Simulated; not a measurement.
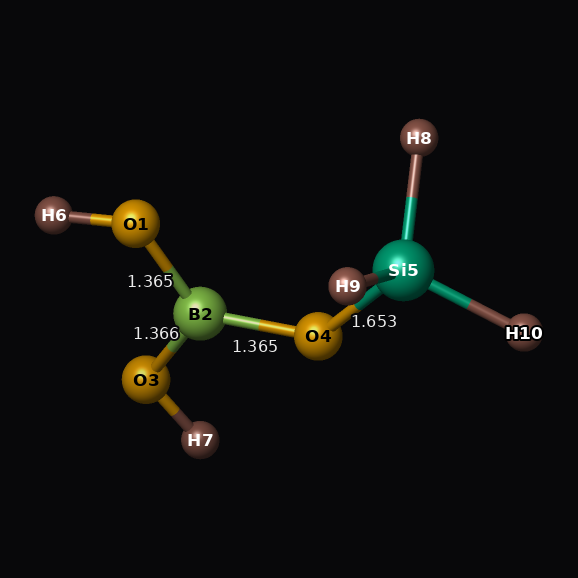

The numbers beside the sticks are distances in Å. Sticks don't show bond order. The geometry was computed by an optimisation with PBE0-D4/def2-TZVP.

### Assign a bond order to each marked bond.

O1–B2 single; B2–O3 single; B2–O4 single; O4–Si5 single.

### Write the SMILES.

OB(O)O[SiH3]

The PBE0-D4/def2-TZVP relaxation behind this (10 atoms in its input) took 22 s (wall time) on 4 threads of Arm Neoverse V1. The host was shared, so the time is rough. The program was a development build.
